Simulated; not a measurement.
## Ti₂Si: geometry relaxation (part 1 of 2)

System: Ti₂Si (Fm-3m, 3 atoms in the cell).
Method: DFT PBE, scalar-relativistic, plane waves, PAW, no spin polarisation.

The structure was made by swapping elements on the sites of another compound; it need not be a known phase. It belongs to a series of runs on one base structure; here: fluorite type (Fm-3m, No. 225). Figures and captions count atoms from 1; the log counts them from 0 in places.

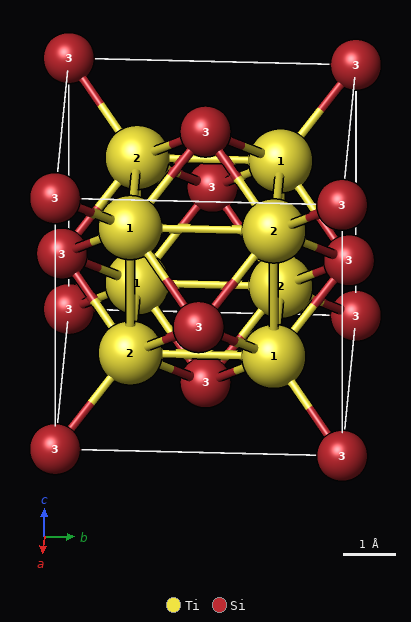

**Figure 1.** The starting structure (ball-and-stick view of the cell 4 times as large as that of the calculation, set on its symmetry axes, seen at an oblique angle; atoms are numbered from 1 in the order of the input). Near neighbours in the crystal (not all of them lie inside the picture): Ti has 4 Si at 2.41 Å and 6 Ti at 2.78 Å; Si has 8 Ti at 2.41 Å.

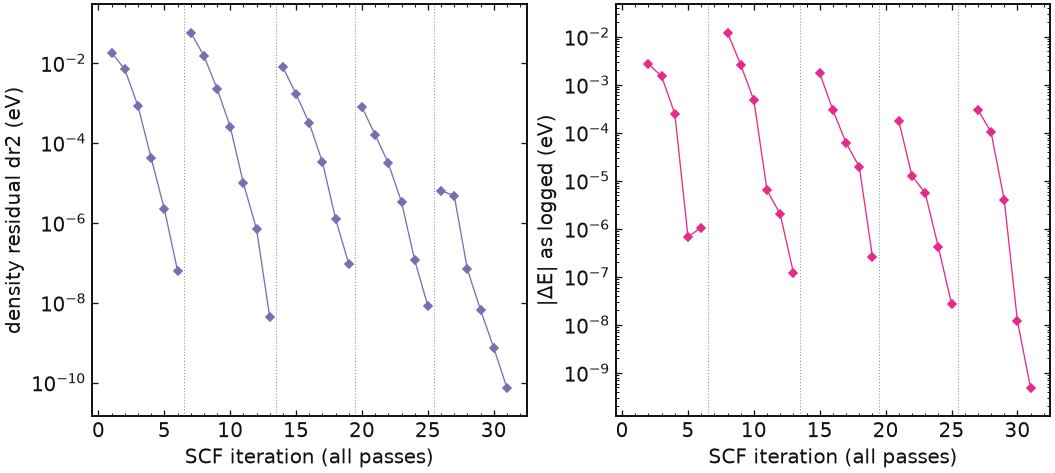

**Figure 2.** Convergence of the self-consistent field: density residual dr2 and size of the energy change against the SCF iteration. The dotted lines part the SCF passes of the relaxation: geometry steps, rejected trials and re-solves on a re-selected basis. The 5 passes take 6 to 7 iterations each, 31 in all.

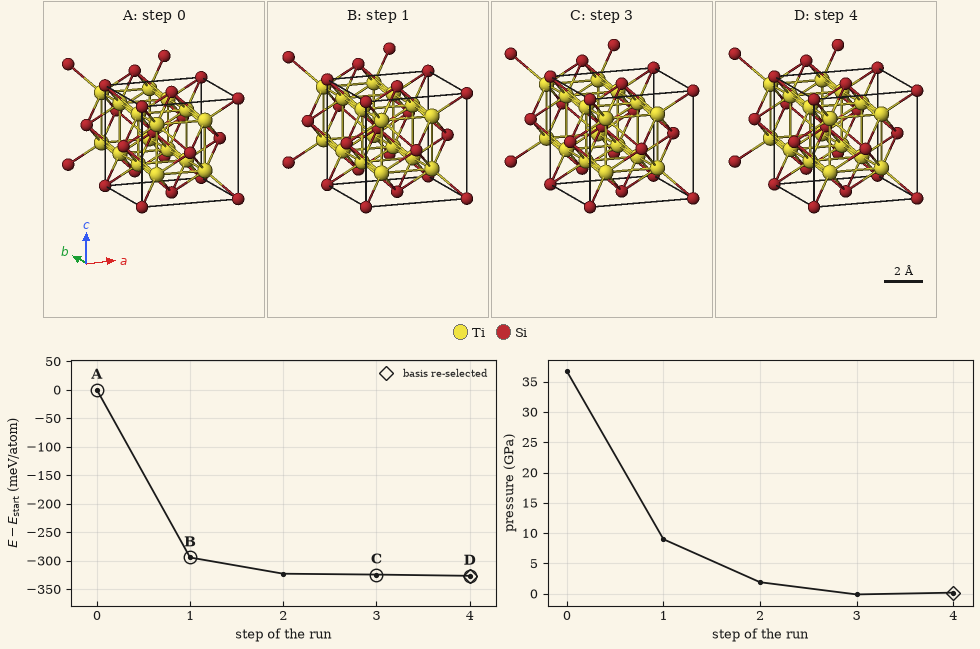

**Figure 3.** Frames of the relaxation (ball-and-stick view of the cell 4 times as large as that of the calculation, set on its symmetry axes, repeated 1 × 2 × 1, seen slightly off an axis) above the curves, on which the letters mark them (the first geometry is step 0 here and step 1 in the log).

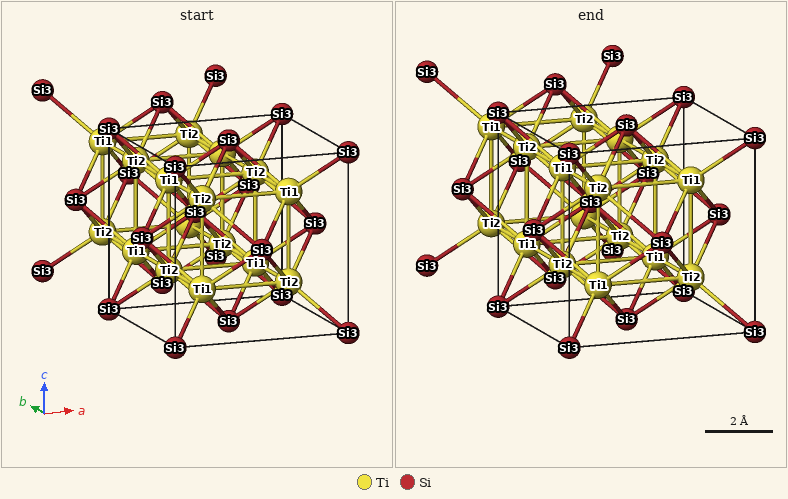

**Figure 4.** Before (left) and after (right) the relaxation, at one scale (ball-and-stick view of the cell 4 times as large as that of the calculation, set on its symmetry axes, repeated 1 × 2 × 1, seen slightly off an axis). After 3 geometry steps the energy has fallen by 324 meV per atom. All forces vanish by symmetry, so only the cell relaxes. Pressure: 36.72 GPa at the start and 0.17 GPa at the end. The atoms keep their places relative to the cell (all moves are under 0.005 Å). The drawn cell changes as follows: a = b = c 5.562 → 5.966 Å (+7.3 %); the volume changes by +23.4 %. Distances before and after: Ti1–Ti2 2.781 → 2.983 Å, Ti1–Si3 2.409 → 2.583 Å. The space group stays Fm-3m (No. 225). A last SCF at the same geometry on a re-selected plane-wave basis shifts the energy by −2.2 meV per atom. (Atoms are counted from 1 in the order of the input.)

The input and output of the run follow.

Input file
```yaml
crystal:
  lattice:
    - [0.0, 2.7811688667, 2.7811688667]
    - [2.7811688667, 0.0, 2.7811688667]
    - [2.7811688667, 2.7811688667, 0.0]
  atoms:
    - { symbol: Ti, position: [0.25, 0.25, 0.25] }
    - { symbol: Ti, position: [0.75, 0.75, 0.75] }
    - { symbol: Si, position: [0.0, 0.0, 0.0] }
basis:
  ecutwfc: 420
kpoints:
  mp_grid: { grid: [6, 6, 6] }
hamiltonian:
  xc: pbe
scf:
  occupations: { method: gaussian, width: 0.1 }
  lower_state_search: "off"
output:
  forces: true
  stress: true
  eigenvalues: true
relax:
  adjacent_minimum: "off"
  f_tol: 0.04
  max_steps: 70
  cell: { stress_tol: 0.4 }
```

Launched with:
```bash
dft run input.yaml --threads 1 --pin off --max-ram 2560MiB --backend cpu --events-out ev --progress --plain --runs-dir out
```

Output
```
Engine: dft, x86_64-unknown-linux-gnu
Pseudopotentials: kind: paw
Pseudopotential: Ti, paw, valence charge 12, recommended cutoff 420 eV (normal), Ti.paw
Pseudopotential: Si, paw, valence charge 4, recommended cutoff 420 eV (normal), Si.paw
Functional definition: PBE
  parameter kappa = 0.804
  parameter beta = 0.06672455060314922
  exchange = pbe_x(kappa = kappa, mu = beta*pi^2/3)
  correlation = pbe_c(beta = beta)
Crystal: 3 atoms, lattice volume = 43.024 Å³
Basis set: ecut = 420 eV, 869 PW (Γ), exchange–correlation on 54×54×54 points (8 copies of the dense FFT grid, shifted against one another)
Bands: 18, of which v1, the nominal top of the filled ones, is band 14 counted from 1 (13 counted from 0)
Symmetry: 48 space group operations
Space group: Fm-3m (ITA 225), of the structure as read, at distance tolerance 3.5e-5 Å
k-points: 16 of 216
Non-local potential: Ti, projectors of the file, l = 0: 3, l = 1: 2, l = 2: 3, l = 3: 1
Non-local potential: Si, projectors of the file, l = 0: 2, l = 1: 2, l = 2: 2
PAW form: soft (Blöchl's): semilocal exchange-correlation on the pseudo side does not see the compensation charge
PAW one-centre angular grid: Ti, 590 points (default); XC on 64 Gauss nodes
PAW one-centre angular grid: Si, 110 points (default); XC on 64 Gauss nodes
Initial density: superposition of atomic densities (neutral atoms: chi_scale 0, normalization atom), corrected by the library's trained network
Initial wavefunctions: pseudopotential atomic-orbital guess
Functional: x = pbe(κ = 0.804, μ = 0.2195149727645171), c = pbe(β = 0.06672455060314922)
SCF iter   1: F=—  HF=-5635.146776 eV  |F-HF|=—  |Δ(HF+E_count)|=         —  Δρ=5.76e-3  dr2=1.82e-2  ethr=1.77e-3  ⟨swp⟩=5.0  Hψ=1369  notcnv=0
preconditioner: auto → Kerker (q_TF=auto, 2.540 Å⁻¹)  [metal: Δε(μ)=0.062 eV  Ē_g=4.677 eV  σ=0.100 eV  W_gap=0.32  n_scr=14 (ndim 8)  ℏωp=19.6 eV  f_vac=0.000  D(μ)=2.99/eV (n_scr^D=26)]
SCF iter   2: F=—  HF=-5635.144045 eV  |F-HF|=—  |Δ(HF+E_count)|=   2.73e-3  Δρ=3.42e-3  dr2=7.01e-3  ethr=6.51e-5  ⟨swp⟩=1.0  Hψ=416  notcnv=0
SCF iter   3: F=—  HF=-5635.142547 eV  |F-HF|=—  |Δ(HF+E_count)|=   1.50e-3  Δρ=1.01e-3  dr2=8.38e-4  ethr=2.50e-5  ⟨swp⟩=1.9  Hψ=326  notcnv=0
SCF iter   4: F=—  HF=-5635.142298 eV  |F-HF|=—  |Δ(HF+E_count)|=   2.49e-4  Δρ=2.94e-4  dr2=4.21e-5  ethr=2.99e-6  ⟨swp⟩=2.1  Hψ=364  notcnv=0
SCF iter   5: F=—  HF=-5635.142297 eV  |F-HF|=—  |Δ(HF+E_count)|=   6.83e-7  Δρ=7.98e-5  dr2=2.21e-6  ethr=1.50e-7  ⟨swp⟩=2.0  Hψ=367  notcnv=0
SCF iter   6: F=-5635.142299 eV  HF=-5635.142298 eV  |F-HF|=1.56e-8  |Δ(HF+E_count)|=   1.06e-6  Δρ=1.41e-5  dr2=6.39e-8  ethr=3.57e-10  ⟨swp⟩=3.8  Hψ=1140  notcnv=0
the search or the solves at the SCF's close seem to have found levels that the self-consistency loop had missed (the run counts 1). By its estimate they hold under 1e-12 electrons; where the run keeps them, the occupations were computed again with them
SCF 1 converged in 6 iterations: F = -5635.142299 eV  dr2 = 6.39e-8
  greatest PAW one-centre occupation: 0.999 electrons in one spin orbital (limit 2), on the Ti atom at site 1 (counted from 0), in its partial waves of l = 0
relax step   1: F+E_penalty+E_count = -5635.14229851 eV  Δ(F+E_penalty+E_count) = +0.000e0 eV  max|allowed force component| = 1.542e-17 eV/Å  Δτ_max = 0.0000 Å  P = +36.721 GPa  Ω = 43.024 Å³  (6 SCF iters, dr2 threshold 1.00e-7 eV, accepted)
Crystal: 3 atoms, lattice volume = 49.628 Å³
Basis set: ecut = 420 eV, 941 PW (Γ), exchange–correlation on 54×54×54 points (8 copies of the dense FFT grid, shifted against one another)
Initial density: handed on by an earlier stage of this run
Initial wavefunctions: those handed on with the density
iter 1 solved again at ethr=2.01e-4 eV; its pass at ethr=3.10e-3 eV (dr2=5.64e-2 eV) is discarded
SCF iter   1: F=—  HF=-5636.040661 eV  |F-HF|=—  |Δ(HF+E_count)|=         —  Δρ=8.29e-3  dr2=5.84e-2  ethr=2.01e-4  ⟨swp⟩=1.0  Hψ=1762  notcnv=0
preconditioner: auto → Kerker (q_TF=auto, 2.480 Å⁻¹)  [metal: Δε(μ)=0.045 eV  Ē_g=4.174 eV  σ=0.100 eV  W_gap=0.25  n_scr=14 (ndim 8)  ℏωp=18.3 eV  f_vac=0.000  D(μ)=4.13/eV (n_scr^D=58)]
SCF iter   2: F=—  HF=-5636.028406 eV  |F-HF|=—  |Δ(HF+E_count)|=   1.23e-2  Δρ=4.28e-3  dr2=1.53e-2  ethr=2.01e-4  ⟨swp⟩=2.0  Hψ=407  notcnv=0
SCF iter   3: F=—  HF=-5636.025784 eV  |F-HF|=—  |Δ(HF+E_count)|=   2.62e-3  Δρ=1.51e-3  dr2=2.31e-3  ethr=5.46e-5  ⟨swp⟩=2.0  Hψ=447  notcnv=0
SCF iter   4: F=—  HF=-5636.025306 eV  |F-HF|=—  |Δ(HF+E_count)|=   4.78e-4  Δρ=5.00e-4  dr2=2.56e-4  ethr=8.26e-6  ⟨swp⟩=2.0  Hψ=354  notcnv=0
SCF iter   5: F=—  HF=-5636.025300 eV  |F-HF|=—  |Δ(HF+E_count)|=   6.36e-6  Δρ=1.51e-4  dr2=9.80e-6  ethr=9.14e-7  ⟨swp⟩=2.0  Hψ=377  notcnv=0
SCF iter   6: F=—  HF=-5636.025302 eV  |F-HF|=—  |Δ(HF+E_count)|=   2.02e-6  Δρ=3.34e-5  dr2=6.92e-7  ethr=3.50e-8  ⟨swp⟩=2.2  Hψ=402  notcnv=0
SCF iter   7: F=-5636.025302 eV  HF=-5636.025302 eV  |F-HF|=3.45e-9  |Δ(HF+E_count)|=   1.22e-7  Δρ=3.57e-6  dr2=4.32e-9  ethr=1.07e-9  ⟨swp⟩=5.3  Hψ=1207  notcnv=0
SCF 2 converged in 7 iterations: F = -5636.025302 eV  dr2 = 4.32e-9
relax step   2: F+E_penalty+E_count = -5636.02530228 eV  Δ(F+E_penalty+E_count) = -8.830e-1 eV  max|allowed force component| = 9.714e-17 eV/Å  Δτ_max = 0.0000 Å  P = +8.990 GPa  Ω = 49.628 Å³  energy of the carried Pulay correction = -1.098e-3 eV  (7 SCF iters, dr2 threshold 3.00e-7 eV, accepted)
Crystal: 3 atoms, lattice volume = 52.222 Å³
Basis set: ecut = 420 eV, 965 PW (Γ), exchange–correlation on 54×54×54 points (8 copies of the dense FFT grid, shifted against one another)
iter 1 solved again at ethr=2.75e-5 eV; its pass at ethr=3.10e-3 eV (dr2=7.71e-3 eV) is discarded
```

Cost: the PBE cell relaxation behind this (3 atoms in its input) took 6.8 s of wall time on one thread of Intel Xeon Platinum 8259CL (Skylake/Cascade Lake), with a peak memory of 0.39 GiB. The host was shared with other jobs. The program was a development build.
